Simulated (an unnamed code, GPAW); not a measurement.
# Ballistic transport through fluorene-2,7-dithiol between two Ag chains, from relaxation to T(E), part 2 of 4

Aim: the conductance of fluorene-2,7-dithiol between two Ag chains after relaxation, and whether geometry, basis or functional moves it most.

GPAW 26.7.0 and the unnamed code; unnamed-code plane waves; relaxation of the junction with the lead ends held; PAW set soft_1 (the session's first sound run).

So far: Set-up; Relaxing the atoms.

## (2) Relaxing the atoms (continued)

The steps of the relaxation (22 of 28):

```tsv
step	energy less that of the first step (eV)	largest force component (eV/Å)
1	0.0000	5.9580
2	-0.9243	2.4339
4	-1.2254	0.2146
5	-1.2872	0.2011
6	-1.3504	0.1564
7	-1.4088	0.1242
9	-1.4883	0.0613
10	-1.5064	0.0804
11	-1.5148	0.0936
13	-1.5327	0.0316
14	-1.5409	0.0421
15	-1.5484	0.0464
16	-1.5559	0.0410
18	-1.5684	0.1030
19	-1.5735	0.0696
20	-1.5785	0.0588
22	-1.5883	0.0619
23	-1.5905	0.0561
24	-1.5919	0.0494
25	-1.5928	0.0323
27	-1.5944	0.0171
28	-1.5945	0.0117
```

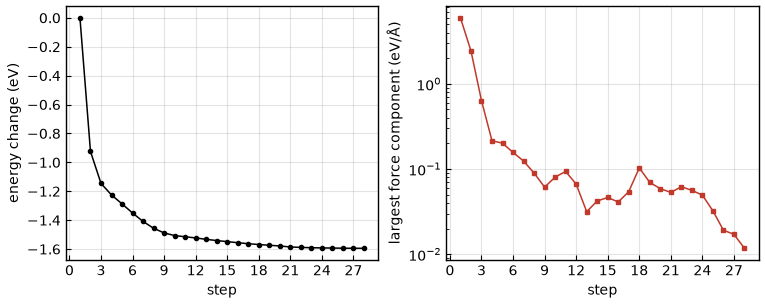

Energy and largest force along the relaxation.

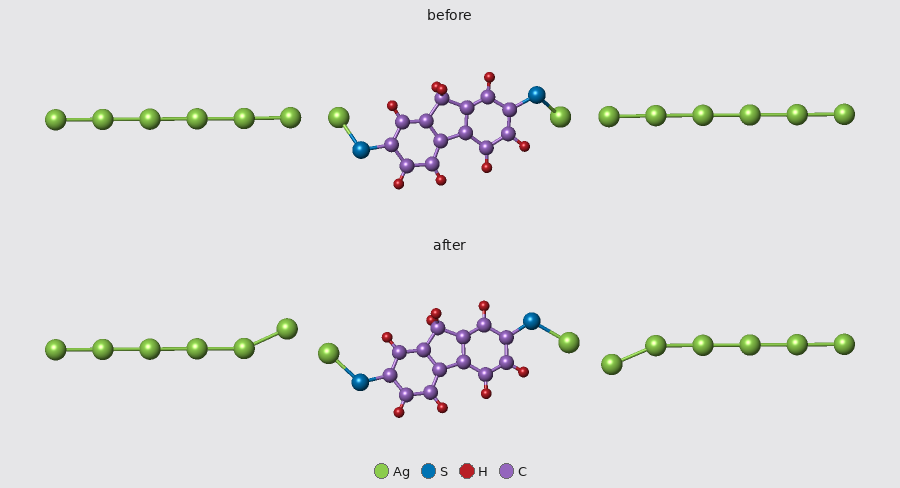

Before and after, at one scale.

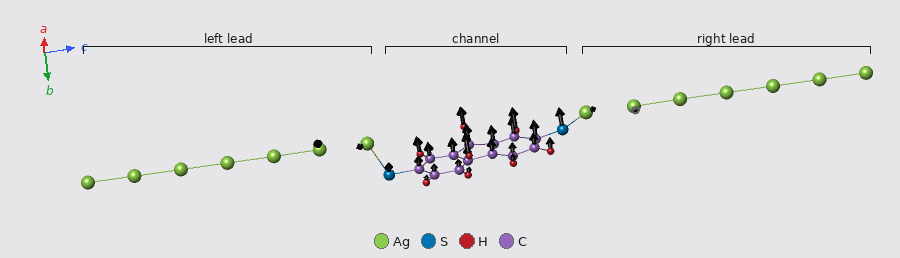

Displacements in the relaxation, scaled; the longest in the cell stands for 2.02 Å.

The atoms that moved most (Å):

```tsv
atom	dx	dy	dz	length
H26	-0.022	-2.021	-0.002	2.021
H17	0.249	-1.894	-0.042	1.911
H16	-0.263	-1.805	-0.016	1.825
S30	0.138	-1.705	-0.028	1.711
C20	-0.056	-1.706	0.028	1.707
C25	0.030	-1.645	0.043	1.646
H9	-0.162	-1.549	-0.060	1.559
C22	-0.032	-1.500	0.015	1.501
```

This step gave:

| Property | Result |
| --- | --- |
| free energy | -111442.7192 eV |
| smearing term TS | 0.3271 eV |
| symmetry operations | 1 |

The relaxation lowered the energy of the cell by 1.59 eV.

## (3) Plane-wave reference (PBE)

Plane waves give the reference curve, free of the bias of atom-centred orbitals.

This step: unnamed-code plane waves; Landauer transmission by layers, zero bias; PAW set soft_1 (unnamed code).

Input file input.yaml:

```yaml
crystal:
  lattice:
    - [13.7710441295, 0.0, 0.0]
    - [0.0, 11.1208498856, 0.0]
    - [0.0, 0.0, 47.1780770537]
  atoms:
    - { symbol: Ag, position: [0.5, 0.5, 0.02819106] }
    - { symbol: Ag, position: [0.5, 0.5, 0.0845731799] }
    - { symbol: Ag, position: [0.5, 0.5, 0.1409552999] }
    - { symbol: Ag, position: [0.5, 0.5, 0.1973374199] }
    - { symbol: Ag, position: [0.5, 0.5, 0.2537195398] }
    - { symbol: Ag, position: [0.5773939149, 0.4777990866, 0.3059406102] }
    - { symbol: Ag, position: [0.4777769767, 0.5070925225, 0.3546014992] }
    - { symbol: S, position: [0.3608715593, 0.5440885343, 0.3911064327] }
    - { symbol: H, position: [0.5406590241, 0.4854761559, 0.425281179] }
    - { symbol: C, position: [0.3883800626, 0.536167274, 0.4269748057] }
    - { symbol: H, position: [0.2394585117, 0.5860409248, 0.4358537565] }
    - { symbol: C, position: [0.4795614351, 0.5061344918, 0.4391771315] }
    - { symbol: C, position: [0.3090271725, 0.5630154581, 0.4454379065] }
    - { symbol: C, position: [0.4891810127, 0.5035036798, 0.46839142] }
    - { symbol: C, position: [0.3186929787, 0.5603589523, 0.4745611059] }
    - { symbol: H, position: [0.6047773112, 0.383141298, 0.48220603] }
    - { symbol: H, position: [0.6380181278, 0.5362826695, 0.4820797734] }
    - { symbol: C, position: [0.4092592282, 0.530402972, 0.4865016798] }
    - { symbol: H, position: [0.256545954, 0.5813545933, 0.4880147092] }
    - { symbol: C, position: [0.5772960442, 0.4744539841, 0.4863614894] }
    - { symbol: C, position: [0.4397725727, 0.5206691621, 0.5156193794] }
    - { symbol: C, position: [0.5395553514, 0.4874633404, 0.5163708511] }
    - { symbol: H, position: [0.3123657882, 0.563315768, 0.5410788494] }
    - { symbol: C, position: [0.3888702435, 0.537871335, 0.5412362981] }
    - { symbol: C, position: [0.5870961315, 0.4719234047, 0.5418619533] }
    - { symbol: H, position: [0.6635424554, 0.4464134022, 0.5426326038] }
    - { symbol: C, position: [0.4365377591, 0.5223370112, 0.566814855] }
    - { symbol: C, position: [0.536266899, 0.4892312656, 0.5678951607] }
    - { symbol: H, position: [0.3978730185, 0.5354753042, 0.5867418825] }
    - { symbol: S, position: [0.6015816538, 0.4685367509, 0.5989643434] }
    - { symbol: Ag, position: [0.5145392794, 0.4935070303, 0.6426646284] }
    - { symbol: Ag, position: [0.4250821703, 0.505028715, 0.6934572302] }
    - { symbol: Ag, position: [0.5, 0.5, 0.7462804602] }
    - { symbol: Ag, position: [0.5, 0.5, 0.8026625801] }
    - { symbol: Ag, position: [0.5, 0.5, 0.8590447001] }
    - { symbol: Ag, position: [0.5, 0.5, 0.9154268201] }
    - { symbol: Ag, position: [0.5, 0.5, 0.97180894] }
kpoints:
  mp_grid: { grid: [1, 1, 2] }
hamiltonian:
  xc: pbe
  pseudopotentials: { kind: paw, paw: { folder: soft_1 } }
scf:
  occupations: { method: fermi_dirac, width: 0.1 }
output:
  transmission:
    leads: [[0, 1]]
    e_range: [-2, 2]
    de: 0.025
    kmesh: [1, 1]
    reduced_basis: true
  write_potential: true
  write_density: true
  volumetric_format: npy
  elf: true
```

The run is started by

```
$ dft run input.yaml --threads 4 --pin off --max-ram 8192MiB --backend cpu --events-out ev --progress --plain --runs-dir out
```

Numbers of over 12 decimals in the logs are rounded to 6 here.

The program printed:

```text
Engine: dft, aarch64-unknown-linux-gnu
Pseudopotentials: kind: paw
Pseudopotential: Ag, paw, valence charge 19, recommended cutoff 420 eV (normal), soft_1/Ag.paw
Pseudopotential: S, paw, valence charge 6, recommended cutoff 420 eV (normal), soft_1/S.paw
Pseudopotential: H, paw, valence charge 1, recommended cutoff 420 eV (normal), soft_1/H.paw
Pseudopotential: C, paw, valence charge 4, recommended cutoff 420 eV (normal), soft_1/C.paw
Functional definition: PBE
  parameter kappa = 0.804
  parameter beta = 0.066725
  exchange = pbe_x(kappa = kappa, mu = beta*pi^2/3)
  correlation = pbe_c(beta = beta)
Error: memory limit exceeded: the `transmission` phase of `transmission` needs 8.48 GiB against the run's memory maximum of 8.00 GiB; largest carriers: transmission 6.51 GiB, source scf state 0.88 GiB, source scf tables 0.73 GiB, unmodelled-tail allowance 0.36 GiB; the layers of output.transmission grow with the square of the cell's cross-section: a lower cutoff or a narrower output.transmission.e_range takes less, and so, most of all in a narrow cell, does a wider de; where no e_range is typed, a fill by count is planned with a gap of 40 thermal energies
with nothing else changed it takes a maximum of at least 8.49 GiB, with nothing to spare, and 9.34 GiB leaves up to a tenth: --max-ram 9.34GiB where that set the maximum, else more of the term that did, and with no share typed, where 9.34 GiB is over 0.88 of the host's memory or its container's limit, a share of 0.88 or more that holds the maximum too (--max-ram-frac F), where one does; The budget is ten elevenths of [...]
`transmission` follows the SCF: where the deck gives it k-points, a mesh or a band count of its own, those are what to reduce (not on a resume, whose deck is fixed)
```

Run time: 2.8 s. Hardware: 4 threads of Arm Neoverse V1, shared host; peak memory 0.49 GiB.

The input was rejected at the start.

The program's message: “Error: memory limit exceeded: the `transmission` phase of `transmission` needs 8.48 GiB against the run's memory maximum of 8.00 GiB; largest carriers: transmission 6.51 GiB, source scf state 0.88 GiB …”

## (4) GPAW, dzp

Localised orbitals split the wire into layers that couple to their neighbours alone, which is what the Green's function method needs; double zeta with polarisation is the usual level for numbers.

This step: GPAW LCAO, PAW setups; Landauer transmission from Green's functions with principal layers (ASE), zero bias (GPAW 26.7.0).

Input file run.py:

```python
import json
import numpy as np
from ase import Atoms
from ase.transport.calculators import TransportCalculator
from gpaw import GPAW, FermiDirac
from gpaw.lcao.tools import get_lcao_hamiltonian
from scipy.linalg import eigh

# The junction with lead layers at both ends, along the third cell vector
device = Atoms(
    ['Ag', 'Ag', 'Ag', 'Ag', 'Ag', 'Ag', 'Ag', 'S', 'H', 'C', 'H', 'C', 'C', 'C', 'C', 'H', 'H', 'C', 'H', 'C', 'C', 'C', 'H', 'C', 'C', 'H', 'C', 'C', 'H', 'S', 'Ag', 'Ag', 'Ag', 'Ag', 'Ag', 'Ag', 'Ag'],
    positions=[
        [6.88552, 5.56042, 1.33000],
        [6.88552, 5.56042, 3.99000],
        [6.88552, 5.56042, 6.65000],
        [6.88552, 5.56042, 9.31000],
        [6.88552, 5.56042, 11.97000],
        [7.95132, 5.31353, 14.43369],
        [6.57949, 5.63930, 16.72942],
        [4.96958, 6.05073, 18.45165],
        [7.44544, 5.39891, 20.06395],
        [5.34840, 5.96264, 20.14385],
        [3.29759, 6.51727, 20.56274],
        [6.60406, 5.62865, 20.71953],
        [4.25563, 6.26121, 21.01490],
        [6.73653, 5.59939, 22.09781],
        [4.38874, 6.23167, 22.38888],
        [8.32842, 4.26086, 22.74955],
        [8.78618, 5.96392, 22.74360],
        [5.63593, 5.89853, 22.95221],
        [3.53291, 6.46516, 23.02360],
        [7.94997, 5.27633, 22.94560],
        [6.05613, 5.79028, 24.32593],
        [7.43024, 5.42101, 24.36138],
        [4.30160, 6.26455, 25.52706],
        [5.35515, 5.98159, 25.53449],
        [8.08493, 5.24819, 25.56400],
        [9.13767, 4.96450, 25.60036],
        [6.01158, 5.80883, 26.74123],
        [7.38496, 5.44067, 26.79220],
        [5.47913, 5.95494, 27.68135],
        [8.28441, 5.21053, 28.25799],
        [7.08574, 5.48822, 30.31968],
        [5.85383, 5.61635, 32.71598],
        [6.88552, 5.56042, 35.20808],
        [6.88552, 5.56042, 37.86808],
        [6.88552, 5.56042, 40.52808],
        [6.88552, 5.56042, 43.18808],
        [6.88552, 5.56042, 45.84808]],
    cell=[[13.77104, 0.0, 0.0], [0.0, 11.12085, 0.0], [0.0, 0.0, 47.17808]],
    pbc=True)

# One principal layer of the lead: the first 4 atoms of the device
lead = Atoms(
    ['Ag', 'Ag', 'Ag', 'Ag'],
    positions=[
        [6.88552, 5.56042, 1.33000],
        [6.88552, 5.56042, 3.99000],
        [6.88552, 5.56042, 6.65000],
        [6.88552, 5.56042, 9.31000]],
    cell=[[13.77104, 0.0, 0.0], [0.0, 11.12085, 0.0], [0.0, 0.0, 10.64]],
    pbc=True)

settings = dict(mode='lcao', basis='dzp', xc='PBE', h=0.2,
                occupations=FermiDirac(0.1), maxiter=250,
                mixer=dict(beta=0.1, nmaxold=8, weight=100.0),
                convergence=dict(density=0.0001))
energies = np.arange(-2, 2 + 1e-9, 0.025)
eta = 0.0001
n1, n2 = 1, 1
# k and -k transmit alike, so half of the mesh across the current serves
mesh = [(i, j) for i in range(n1) for j in range(n2) if (i, j) <= (-i % n1, -j % n2)]
weights = np.array([1 if (i, j) == (-i % n1, -j % n2) else 2 for i, j in mesh]) / (n1 * n2)

# [... helper functions left out ...]
fermi_lead = ground_state(lead, (1, 1, 11), 'lead.txt')
fermi_device = ground_state(device, (1, 1, 2), 'device.txt')
# [... loop over the mesh left out, but for ...]
        # Shift the lead onto the potential of the device's first layer
        shift = ((H[:, 0, 0] - H0[:, 0, 0]) / S0[0, 0]).real.mean()
# [...]
kT = 8.617333e-5 * 300
bias = [0.1, 0.2, 0.5, 1.0, 1.5, 2.0]
# [... integrals and printing left out ...]
```

The run is started by

```
$ OMP_NUM_THREADS=1 OPENBLAS_NUM_THREADS=1 python run.py
```

The program printed:

```text
basis functions: device 613, principal layer 108
Fermi level: lead -4.2363 eV, device -4.0324 eV; lead shifted by -0.0046 eV
largest coupling past the next layer 3.56e-05 eV, largest misfit of the first layer 0.163 eV
  E-E_F (eV)   T (one spin)  [channel counts left out]
    -2.000    4.2488e-02
    -1.975    1.1949e-02
    -1.950    4.8806e-03
    -1.925    2.3264e-03
    -1.900    1.1616e-03
    -1.875    2.9973e-05
    -1.850    5.2093e-04
    -1.825    2.7361e-04
    -1.800    1.1975e-04
    -1.775    5.0332e-08
    -1.750    5.9570e-08
    -1.725    6.0921e-08
    -1.700    5.7358e-08
    -1.675    5.0475e-08
    -1.650    4.0152e-08
    -1.625    2.3540e-08
[...]
1.825    1.0030e-05
     1.850    1.0361e-05
     1.875    1.0701e-05
     1.900    1.1048e-05
     1.925    1.1401e-05
     1.950    1.1757e-05
     1.975    1.2111e-05
     2.000    1.2458e-05
conductance at 300 K: 7.2401e-05 G0 a cell; thermopower 5.854 uV/K
current from the zero-bias T(E) at 0.1 V: 0.00047787 uA
current from the zero-bias T(E) at 0.2 V: 0.00070661 uA
current from the zero-bias T(E) at 0.5 V: 0.0010306 uA
current from the zero-bias T(E) at 1.0 V: 0.0015601 uA
current from the zero-bias T(E) at 1.5 V: 0.0024573 uA
current from the zero-bias T(E) at 2.0 V: 0.011181 uA
```

Numbers from this step:

| Quantity | Value |
| --- | --- |
| conductance | 7.24e-5 G₀ |
| largest coupling past the next principal layer | 3.56e-5 eV |
| largest misfit of the first principal layer | 0.1634 eV |
| shift that aligns the lead | -0.004648 eV |
| basis functions of the junction | 613 |
| basis functions of a principal layer | 108 |
| transmission at the Fermi level (one spin) | 1.25e-4 |

One spin. Table of transmission, zone mean by energy, zero at the Fermi level:

```tsv
energy (eV)	transmission, zone mean
-2.0000	0.0425
-1.7500	6.0e-8
-1.5000	0
-1.2500	2.1e-10
-1.0500	0.00666
-1.0000	0.00120
-0.7500	3.8e-5
-0.5000	2.3e-5
-0.2500	1.5e-5
0.0000	1.3e-4
0.2500	1.1e-5
0.5000	6.6e-6
0.7500	5.2e-6
1.0000	5.0e-6
1.2500	5.5e-6
1.5000	6.8e-6
1.7500	9.1e-6
2.0000	1.2e-5
```

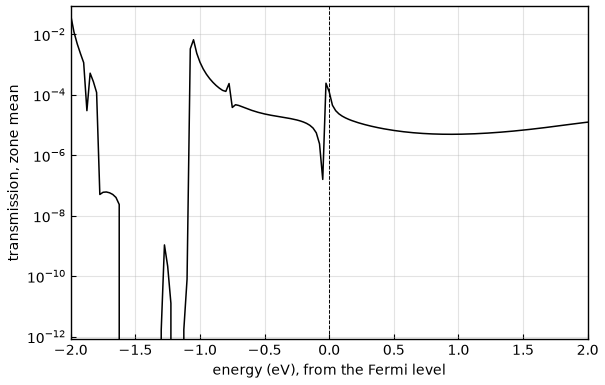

Transmission, zone mean, plotted against energy.

Not self-consistent under bias; the bias window is split evenly. The current through one cell, from the zero-bias transmission by bias:

```tsv
bias (V)	current through one cell, from the zero-bias transmission (nA)
0.100	0.478
0.200	0.707
0.500	1.03
1.000	1.56
1.500	2.46
2.000	11.2
```

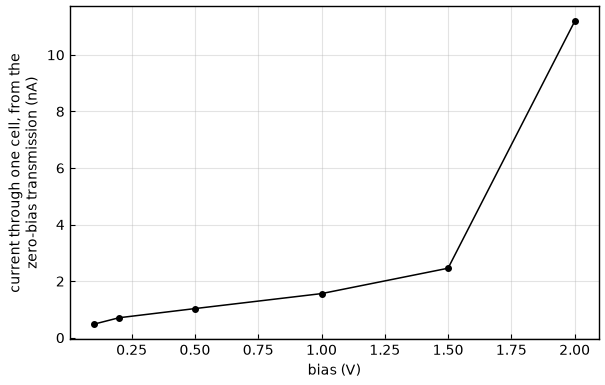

Current through one cell, from the zero-bias transmission against bias.

Transmission of the three most open eigenchannels against energy, zero at the Fermi level:

```tsv
energy (eV)	channel 1	channel 2	channel 3
-2.000	0.0425	2.4e-5	2.5e-7
-1.500	0	0	0
-1.000	0.00120	0	0
-0.500	2.3e-5	0	0
0.000	1.3e-4	0	0
0.500	6.6e-6	0	0
1.000	5.0e-6	0	0
1.500	6.8e-6	0	0
2.000	1.2e-5	0	0
```

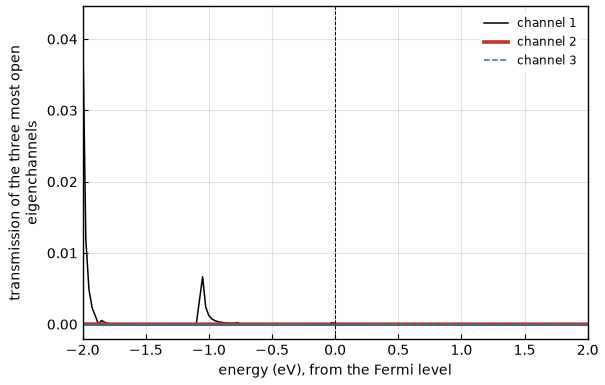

Transmission of the three most open eigenchannels, plotted against energy.

One computed point stands apart from its neighbours (T = 1.6e-7 at -0.05 eV, between 2.4e-6 and 2.4e-4), which enters the thermal average. Couplings past the next layer reach 3.6e-5 eV, small enough to drop; the matrix elements of the cell's first layer differ from the bulk lead's by up to 0.16 eV. That layer keeps its own values in the calculation, and only beyond it is the lead taken as perfect. The Fermi levels of lead and junction count from different zeros of potential, one for each periodic cell; with both set to zero, the small remaining shift is what aligns them. By hand: G = 7.24e-5 × 77.48 μS = 0.00561 μS, a resistance of 1.8e5 kΩ; at 0.1 V a linear junction would pass 5.6e-4 μA, and the integral over the bias window gives 4.8e-4 μA.

(Continued in part 3 of 4.)

[Logs are printed without paths, hosts, clocks, repeated set-up lines and the standing remarks that a program may print on its own settings, such as how far it seeks lower states.]

[Hosts, paths, dates, database ids (printed as entryN), source tags and the programs' standing remarks are cut or masked in the printed files.]
